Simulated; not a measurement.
```xyz
6
charge -1, multiplicity 1
C    -1.3402   -0.7230   -0.4304
In    0.5282    0.1034   -0.3171
F     3.6363    1.4796   -0.1290
H    -2.1512   -0.4982    0.2692
H    -1.6454   -1.4412   -1.1977
H     2.7547    1.0891   -0.1823
```

What structure does this define?

It has 6 atoms: 1 carbon, 3 hydrogen, 1 fluorine and 1 indium (CH3FIn(-)). Judged by distances it falls into 2 fragments: CH2In, HF. All atoms lie on one plane. Coordination: 1 C trigonal planar.

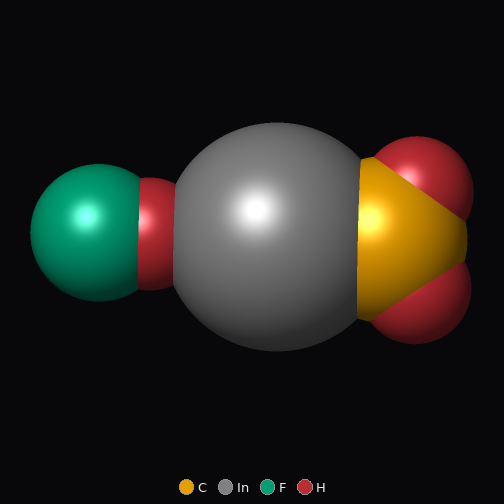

Source: calculation with the program.

Cost: the PBE-D4/def2-TZVPPD run behind this (6 atoms in its input) took 1.8 s on 2 threads of Arm Neoverse V2. The host was shared with other jobs. The program was a development build.
